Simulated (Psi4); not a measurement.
Run report: SiH$_{2}$Br$_{2}$ (charge +1), single-point calculation (part 1 of 2)

The run: single-point calculation of SiH$_{2}$Br$_{2}$, charge +1, multiplicity 2. Method and program: OMP2/def2-SVP, UHF (Psi4 1.11).

The geometry is that of the parent species in another charge or spin state. The geometry comes from this level: PBE0-D4/def2-TZVP.

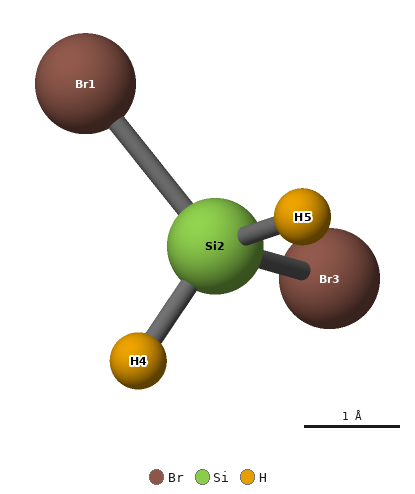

*The structure as given in the input (ball-and-stick view, seen at a tilt; atoms are numbered from 1 in the order of the input).*

Bond lengths as drawn: Br–Si 2.21 Å and H–Si 1.48 Å.

## The input (job.py)
```python
import psi4

psi4.set_memory(1600000000)
psi4.set_num_threads(1)
psi4.core.set_output_file('br2h2si.out', False)

with open('br2h2si.xyz') as f:
    atoms = ''.join(f.readlines()[2:])
molecule = psi4.geometry('1 2\n' + atoms + 'symmetry c1')

psi4.set_options({
    'basis': 'def2-SVP',
    'reference': 'uhf',
    'puream': True,
    'e_convergence': 1e-09,
    'd_convergence': 1e-08,
    'scf_type': 'pk',
    'num_frozen_docc': 23,
    'maxiter': 100,
})

e_tot, wfn = psi4.energy("omp2", molecule=molecule, return_wfn=True)
print(f'omp2 energy: {e_tot:.10f} Eh')
```

## File br2h2si.xyz
```
5
Br2H2Si
Br    -1.672690    -1.239290     0.362310
Si     0.158230    -0.046290     0.054680
Br    -0.295570     1.814160    -1.042010
H      1.103430    -0.843230    -0.751710
H      0.706590     0.314640     1.376730
```

Launched with:
```bash
python job.py
```

## Output
```
=> Loading Basis Set <=

    Name: DEF2-SVP
    Role: ORBITAL
    Keyword: BASIS

         ---------------------------------------------------------
                                   SCF
                              UHF Reference
                        1 Threads,   1525 MiB Core
         ---------------------------------------------------------

  ==> Geometry <==

    Molecular point group: c1
    Full point group: C1

    Geometry (in Angstrom), charge = 1, multiplicity = 2:

       Center              X                  Y                   Z               Mass
    ------------   -----------------  -----------------  -----------------  -----------------
         BR          -0.878985967288    -1.471096314277     0.636394597735    78.918337600000
         SI           0.951934032712    -0.278096314277     0.328764597735    27.976926534650
         BR           0.498134032712     1.582353685723    -0.767925402265    78.918337600000
         H            1.897134032712    -1.075036314277    -0.477625402265     1.007825032230
         H            1.500294032712     0.082833685723     1.650814597735     1.007825032230

  Running in c1 symmetry.

  Rotational constants: A =      0.35506  B =      0.03220  C =      0.02984 [cm^-1]
  Rotational constants: A =  10644.46415  B =    965.22209  C =    894.49061 [MHz]
  Nuclear repulsion =  448.279262821226382

  Charge       = 1
  Multiplicity = 2
  Electrons    = 85
  Nalpha       = 43
  Nbeta        = 42

  ==> Algorithm <==

  SCF Algorithm Type is PK.
  DIIS enabled.
  MOM disabled.
  Fractional occupation disabled.
  Guess Type is SAD.
  Energy threshold   = 1.00e-09
  Density threshold  = 1.00e-08
  Integral threshold = 1.00e-12

  ==> Primary Basis <==

  Basis Set: DEF2-SVP
    Blend: DEF2-SVP
    Number of shells: 38
    Number of basis functions: 92
    Number of Cartesian functions: 99
    Spherical Harmonics?: true
    Max angular momentum: 2

  ==> Integral Setup <==

  Using in-core PK algorithm.
   Calculation information:
      Number of atoms:                   5
      Number of AO shells:              38
      Number of primitives:             88
      Number of atomic orbitals:        99
      Number of basis functions:        92

      Integral cutoff                 1.00e-12
      Number of threads:                 1

  Performing in-core PK
  Using 18305562 doubles for integral storage.
  We computed 213564 shell quartets total.
  Whereas there are 274911 unique shell quartets.

  ==> DiskJK: Disk-Based J/K Matrices <==

    J tasked:                  Yes
    K tasked:                  Yes
    wK tasked:                  No
    Memory [MiB]:             1144
    Schwarz Cutoff:          1E-12

  Minimum eigenvalue in the overlap matrix is 8.1520661678E-03.
  Reciprocal condition number of the overlap matrix is 2.0636812842E-03.
    Using symmetric orthogonalization.

  ==> Pre-Iterations <==

  SCF Guess: Superposition of Atomic Densities via on-the-fly atomic UHF (no occupation information).

   -------------------------
    Irrep   Nso     Nmo
   -------------------------
     A         92      92
   -------------------------
    Total      92      92
   -------------------------

  ==> Iterations <==

                        Total Energy        Delta E     RMS |[F,P]|

   @UHF iter SAD: -5430.72670052281046   -5.43073e+03   0.00000e+00
   @UHF iter   1: -5433.47922085738628   -2.75252e+00   1.60152e-02 DIIS/ADIIS
   @UHF iter   2: -5433.75022782648102   -2.71007e-01   8.87485e-03 DIIS/ADIIS
   @UHF iter   3: -5433.88732746152891   -1.37100e-01   5.85612e-04 DIIS/ADIIS
   @UHF iter   4: -5433.89076134078732   -3.43388e-03   2.54244e-04 DIIS/ADIIS
   @UHF iter   5: -5433.89210262757115   -1.34129e-03   1.30795e-04 DIIS/ADIIS
   @UHF iter   6: -5433.89288547887554   -7.82851e-04   8.48021e-05 DIIS
   @UHF iter   7: -5433.89326506318230   -3.79584e-04   5.00004e-05 DIIS
   @UHF iter   8: -5433.89340384512525   -1.38782e-04   2.10615e-05 DIIS
   @UHF iter   9: -5433.89342297170970   -1.91266e-05   8.38293e-06 DIIS
   @UHF iter  10: -5433.89342671176018   -3.74005e-06   7.91311e-06 DIIS
   @UHF iter  11: -5433.89342593960828    7.72152e-07   7.14405e-06 DIIS
   @UHF iter  12: -5433.89342324922563    2.69038e-06   9.60746e-07 DIIS
   @UHF iter  13: -5433.89342324742302    1.80262e-09   3.54138e-07 DIIS
   @UHF iter  14: -5433.89342324785139   -4.28372e-10   1.59598e-07 DIIS
   @UHF iter  15: -5433.89342324789413   -4.27463e-11   7.06484e-08 DIIS
   @UHF iter  16: -5433.89342324792869   -3.45608e-11   2.24862e-08 DIIS
   @UHF iter  17: -5433.89342324793233   -3.63798e-12   1.01432e-08 DIIS
   @UHF iter  18: -5433.89342324793506   -2.72848e-12   3.99230e-09 DIIS
  Energy and wave function converged.

  ==> Post-Iterations <==

   @Spin Contamination Metric:   1.823940610E-02
   @S^2 Expected:                7.500000000E-01
   @S^2 Observed:                7.682394061E-01
   @S   Expected:                5.000000000E-01
   @S   Observed:                5.000000000E-01

    Orbital Energies [Eh]
    ---------------------

    Alpha Occupied:

       1A   -490.234417     2A   -490.234378     3A    -69.061198
       4A    -65.402280     5A    -65.402244     6A    -58.775697
       7A    -58.775660     8A    -58.773090     9A    -58.773055
      10A    -58.772076    11A    -58.772038    12A    -10.095352
      13A    -10.095317    14A     -7.711684    15A     -7.711646
      16A     -7.706584    17A     -7.706550    18A     -7.700100
      19A     -7.700066    20A     -6.428976    21A     -4.539733
      22A     -4.538849    23A     -4.537673    24A     -3.451426
      25A     -3.451389    26A     -3.450964    27A     -3.450927
      28A     -3.444213    29A     -3.444177    30A     -3.443142
      31A     -3.443109    32A     -3.441364    33A     -3.441328
      34A     -1.294837    35A     -1.269150    36A     -0.948641
      37A     -0.783765    38A     -0.755261    39A     -0.743633
      40A     -0.697554    41A     -0.680659    42A     -0.673969
      43A     -0.654664

    Alpha Virtual:

      44A     -0.089199    45A     -0.070690    46A     -0.027412
      47A     -0.022229    48A      0.105497    49A      0.210127
      50A      0.229387    51A      0.236956    52A      0.257008
      53A      0.258188    54A      0.337517    55A      0.410703
      56A      0.454987    57A      0.472765    58A      0.476044
      59A      0.478139    60A      0.478531    61A      0.486397
      62A      0.495297    63A      0.532009    64A      0.547903
      65A      0.570994    66A      0.580233    67A      0.600118
      68A      0.697170    69A      0.710276    70A      0.744828
      71A      0.792214    72A      0.807679    73A      0.851810
      74A      0.909197    75A      1.102477    76A      1.125024
      77A      1.491695    78A      1.609975    79A      1.631774
      80A      1.734881    81A      2.068965    82A      2.238003
      83A      3.634091    84A      3.635702    85A      3.637558
      86A      3.637652    87A      3.681736    88A      3.682640
      89A      3.733559    90A      3.738314    91A      3.887543
      92A      3.892410

    Beta Occupied:

       1A   -490.232137     2A   -490.232099     3A    -69.062281
       4A    -65.401108     5A    -65.401073     6A    -58.772427
       7A    -58.772392     8A    -58.771409     9A    -58.771372
      10A    -58.769977    11A    -58.769941    12A    -10.091084
      13A    -10.091048    14A     -7.705270    15A     -7.705236
      16A     -7.698725    17A     -7.698691    18A     -7.697490
      19A     -7.697456    20A     -6.430751    21A     -4.541009
      22A     -4.540318    23A     -4.539052    24A     -3.447717
      25A     -3.447674    26A     -3.446958    27A     -3.446898
      28A     -3.442697    29A     -3.442663    30A     -3.440119
      31A     -3.440069    32A     -3.439340    33A     -3.439301
      34A     -1.254192    35A     -1.224283    36A     -0.924767
      37A     -0.736509    38A     -0.734057    39A     -0.723369
      40A     -0.657654    41A     -0.643434    42A     -0.549537

    Beta Virtual:

      43A     -0.387871    44A     -0.088291    45A     -0.070726
      46A     -0.013612    47A     -0.011788    48A      0.113077
      49A      0.214904    50A      0.236076    51A      0.251879
      52A      0.257777    53A      0.267227    54A      0.344870
      55A      0.418080    56A      0.463988    57A      0.481099
      58A      0.498441    59A      0.508546    60A      0.511928
      61A      0.512587    62A      0.514491    63A      0.534725
      64A      0.579280    65A      0.587857    66A      0.606972
      67A      0.613171    68A      0.714491    69A      0.721687
      70A      0.773257    71A      0.795878    72A      0.811076
      73A      0.860587    74A      0.929734    75A      1.108370
      76A      1.132983    77A      1.511656    78A      1.627411
      79A      1.649676    80A      1.751347    81A      2.084488
      82A      2.252774    83A      3.646697    84A      3.648820
      85A      3.649829    86A      3.650276    87A      3.683833
      88A      3.694685    89A      3.740446    90A      3.745329
      91A      3.892196    92A      3.896448

    Final Occupation by Irrep:
              A
    DOCC [    42 ]
    SOCC [     1 ]
    NA   [    43 ]
    NB   [    42 ]

  @UHF Final Energy: -5433.89342324793506

   => Energetics <=

    Nuclear Repulsion Energy =            448.2792628212263821
    One-Electron Energy =               -8440.6589537024956371
    Two-Electron Energy =                2558.4862676333336822
    Total Energy =                      -5433.8934232479350612

  UHF NO Occupations:
  HONO-2 :   41  A 1.9976743
  HONO-1 :   42  A 1.9963115
  HONO-0 :   43  A 1.0000000
  LUNO+0 :   44  A 0.0036885
  LUNO+1 :   45  A 0.0023257
  LUNO+2 :   46  A 0.0015711
  LUNO+3 :   47  A 0.0006827

Computation Completed

Properties will be evaluated at   0.000000,   0.000000,   0.000000 [a0]

Properties computed using the SCF density matrix

 Multipole Moments:

 ------------------------------------------------------------------------------------
     Multipole            Electronic (a.u.)      Nuclear  (a.u.)        Total (a.u.)
 ------------------------------------------------------------------------------------

 L = 1.  Multiply by 2.5417464519 to convert [e a0] to [Debye]
 Dipole X            :         -5.4353303            6.4150284            0.9796981
 Dipole Y            :          1.5871672           -1.8737448           -0.2865775
 Dipole Z            :         -1.8767986            2.2153550            0.3385565
 Magnitude           :                                                    1.0754327

 ------------------------------------------------------------------------------------

	total time  =          2 seconds =       0.03 minutes
  Constructing Basis Sets for DFOCC...

   => Loading Basis Set <=

    Name: (DEF2-SVP AUX)
    Role: JKFIT
    Keyword: DF_BASIS_SCF

   => Loading Basis Set <=

    Name: (DEF2-SVP AUX)
    Role: RIFIT
    Keyword: DF_BASIS_CC
```

The Psi4 run behind this (5 atoms in its input) took 2 min of wall time on one thread of Intel Xeon Platinum 8488C (Sapphire Rapids). The host was shared with other jobs.
